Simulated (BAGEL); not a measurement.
# C3H5B (SMILES BC1C=C1): HF/3-21G (density fitting with qzvpp-jkfit)

What is the vertical ionisation energy of C3H5B at HF/3-21G (density fitting with qzvpp-jkfit)? 

Program for the calculation: BAGEL 1.2.2.

8 further runs of the same task are left out: 6 that didn't finish, 2 set aside as unsound or not needed.

## Step 1: Starting point

C3H5B has 9 atoms, charge 0, and is taken as a singlet. As SMILES, `BC1C=C1`. The coordinates come from a GFN2-xTB relaxation.

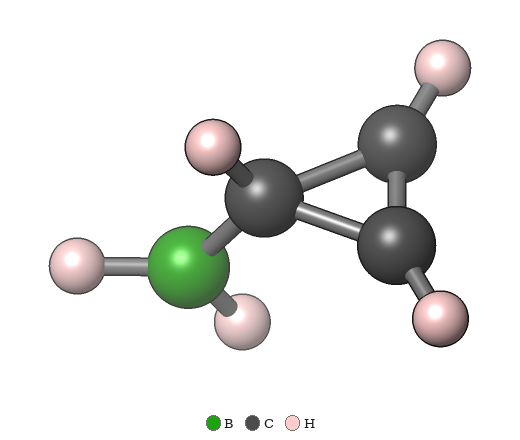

The structure, seen from a chosen angle (boron green, carbon dark grey, hydrogen pink).

## Step 2: The energy at HF/3-21G (density fitting with qzvpp-jkfit)

Input file input.json:

```json
{ "bagel": [

{
  "title": "molecule",
  "basis": "3-21g",
  "df_basis": "qzvpp-jkfit",
  "angstrom": true,
  "geometry": [
    { "atom": "B", "xyz": [      -0.530390,       1.176660,      -0.655140 ] },
    { "atom": "C", "xyz": [       0.470150,       0.114350,      -0.195300 ] },
    { "atom": "C", "xyz": [       0.017640,      -1.327330,       0.094460 ] },
    { "atom": "C", "xyz": [       0.272870,      -0.627910,       1.139530 ] },
    { "atom": "H", "xyz": [      -0.181530,       2.065830,      -1.331080 ] },
    { "atom": "H", "xyz": [      -1.651510,       1.095770,      -0.326530 ] },
    { "atom": "H", "xyz": [       1.513280,       0.198290,      -0.507530 ] },
    { "atom": "H", "xyz": [      -0.273060,      -2.217230,      -0.403650 ] },
    { "atom": "H", "xyz": [       0.362540,      -0.478440,       2.185240 ] }
  ]
},

{
  "title": "hf"
},

{
  "title": "print",
  "file": "orbitals.molden",
  "orbitals": true
}

]}
```

Started as:

```console
BAGEL_NUM_THREADS=1 BAGEL input.json > input.out
```

What it wrote:

```text
* using 1 threads per process

  ===============================================================
  ===============================================================

  *** Geometry ***

  { "atom" : "B", "xyz" : [     -1.002292,      2.223565,     -1.238035 ] },
  { "atom" : "C", "xyz" : [      0.888455,      0.216090,     -0.369064 ] },
  { "atom" : "C", "xyz" : [      0.033335,     -2.508290,      0.178504 ] },
  { "atom" : "C", "xyz" : [      0.515650,     -1.186578,      2.153400 ] },
  { "atom" : "H", "xyz" : [     -0.343042,      3.903853,     -2.515377 ] },
  { "atom" : "H", "xyz" : [     -3.120902,      2.070705,     -0.617052 ] },
  { "atom" : "H", "xyz" : [      2.859685,      0.374714,     -0.959093 ] },
  { "atom" : "H", "xyz" : [     -0.516009,     -4.189957,     -0.762788 ] },
  { "atom" : "H", "xyz" : [      0.685101,     -0.904121,      4.129505 ] },

  Number of auxiliary basis functions:      390

  Since a DF basis is specified, we compute 2- and 3-index integrals:
    o Being stored without compression. Storage requirement is 0.007 GB

  Number of basis functions:       46
  Number of electrons      :       28

    * METHOD: MOLECULE                             0.10

  *** RHF ***

  === Nuclear Repulsion ===
    94.4734692279

      * DIIS with orbital gradients will be used.

  === RHF iteration (3-21g) ===
      0       -140.21092261          0.01708977           0.02
      1       -140.26598716          0.00454197           0.02
      2       -140.27047190          0.00191618           0.02
      3       -140.27114868          0.00022435           0.02
      4       -140.27116814          0.00007799           0.02
      5       -140.27117075          0.00002120           0.02
      6       -140.27117097          0.00000530           0.02
      7       -140.27117099          0.00000160           0.02
      8       -140.27117099          0.00000064           0.02
      9       -140.27117099          0.00000020           0.02
     10       -140.27117099          0.00000006           0.02
     11       -140.27117099          0.00000002           0.02
     12       -140.27117099          0.00000001           0.02
    * SCF iteration converged.

    * Permanent dipole moment:
           (   -0.104088,     0.445430,    -0.274123) a.u.

    * METHOD: HF                                   0.27

    * METHOD: PRINT                                0.00

  ===============================================================
```

Wall time 0.5 s (1 thread of Arm Neoverse V2, shared host).

## Step 3: The doublet cation at the same level

Input file hf.json:

```json
{ "bagel": [

{
  "title": "molecule",
  "basis": "3-21g",
  "df_basis": "qzvpp-jkfit",
  "angstrom": "true",
  "geometry": [
    { "atom": "B", "xyz": [      -0.530390,       1.176660,      -0.655140 ] },
    { "atom": "C", "xyz": [       0.470150,       0.114350,      -0.195300 ] },
    { "atom": "C", "xyz": [       0.017640,      -1.327330,       0.094460 ] },
    { "atom": "C", "xyz": [       0.272870,      -0.627910,       1.139530 ] },
    { "atom": "H", "xyz": [      -0.181530,       2.065830,      -1.331080 ] },
    { "atom": "H", "xyz": [      -1.651510,       1.095770,      -0.326530 ] },
    { "atom": "H", "xyz": [       1.513280,       0.198290,      -0.507530 ] },
    { "atom": "H", "xyz": [      -0.273060,      -2.217230,      -0.403650 ] },
    { "atom": "H", "xyz": [       0.362540,      -0.478440,       2.185240 ] }
  ]
},

{ "title": "uhf", "charge": 1, "nopen": 1 },

{ "title": "print", "file": "orbitals.molden", "orbitals": "true" }

]}
```

Started as:

```console
BAGEL_NUM_THREADS=1 BAGEL hf.json > hf.out
```

What it wrote:

```text
* using 1 threads per process

  ===============================================================
  ===============================================================

  *** Geometry ***

  { "atom" : "B", "xyz" : [     -1.002292,      2.223565,     -1.238035 ] },
  { "atom" : "C", "xyz" : [      0.888455,      0.216090,     -0.369064 ] },
  { "atom" : "C", "xyz" : [      0.033335,     -2.508290,      0.178504 ] },
  { "atom" : "C", "xyz" : [      0.515650,     -1.186578,      2.153400 ] },
  { "atom" : "H", "xyz" : [     -0.343042,      3.903853,     -2.515377 ] },
  { "atom" : "H", "xyz" : [     -3.120902,      2.070705,     -0.617052 ] },
  { "atom" : "H", "xyz" : [      2.859685,      0.374714,     -0.959093 ] },
  { "atom" : "H", "xyz" : [     -0.516009,     -4.189957,     -0.762788 ] },
  { "atom" : "H", "xyz" : [      0.685101,     -0.904121,      4.129505 ] },

  Number of auxiliary basis functions:      390

  Since a DF basis is specified, we compute 2- and 3-index integrals:
    o Being stored without compression. Storage requirement is 0.007 GB

  Number of basis functions:       46
  Number of electrons      :       28

    * METHOD: MOLECULE                             0.09

  *** Open-shell HF ***

  === Nuclear Repulsion ===
    94.4734692279

      * DIIS with orbital gradients will be used.

  === UHF iteration (3-21g) ===
      0       -139.87288353          0.03153478           0.03
      1       -139.93945552          0.00942753           0.03
      2       -139.94661653          0.00458982           0.03
      3       -139.94870722          0.00249121           0.03
      4       -139.95014336          0.00156715           0.03
      5       -139.95109384          0.00072338           0.03
      6       -139.95132367          0.00019097           0.03
      7       -139.95133525          0.00010422           0.03
      8       -139.95134198          0.00005948           0.03
      9       -139.95134487          0.00003144           0.03
     10       -139.95134577          0.00001117           0.03
     11       -139.95134585          0.00000539           0.03
     12       -139.95134587          0.00000206           0.03
     13       -139.95134587          0.00000075           0.03
     14       -139.95134587          0.00000053           0.03
     15       -139.95134587          0.00000040           0.03
     16       -139.95134587          0.00000027           0.03
     17       -139.95134587          0.00000012           0.03
     18       -139.95134587          0.00000008           0.03
     19       -139.95134587          0.00000005           0.03
     20       -139.95134587          0.00000004           0.03
     21       -139.95134587          0.00000002           0.03
     22       -139.95134587          0.00000001           0.03
     23       -139.95134587          0.00000001           0.03
    * SCF iteration converged.

    * S^2 (UHF) is 0.7573

    * Permanent dipole moment:
           (   -0.283715,     0.975720,    -0.583950) a.u.

    * METHOD: UHF                                  0.81

    * METHOD: PRINT                                0.00

  ===============================================================
```

It took 1.1 s on 1 thread of Arm Neoverse V2, shared host.

## Step 4: What came out

At HF/3-21G (density fitting with qzvpp-jkfit):

| quantity | value |
| --- | --- |
| singlet C3H5B: total energy | -140.27117 Eh |
| singlet C3H5B: dipole moment | 1.36 D |
| singlet C3H5B: HOMO energy | -9.78 eV |
| singlet C3H5B: LUMO energy | 2.78 eV |
| singlet C3H5B: HOMO–LUMO gap | 12.56 eV |
| doublet cation: total energy | -139.95135 Eh |
| doublet cation: ⟨S²⟩ | 0.757 |
| vertical ionisation energy (to the doublet cation) | 8.703 eV |

**Reading.** The vertical ionisation energy comes to 8.70 eV (201 kcal/mol). The negative HOMO energy of the first species, 9.78 eV, lies 1.07 eV above that difference.
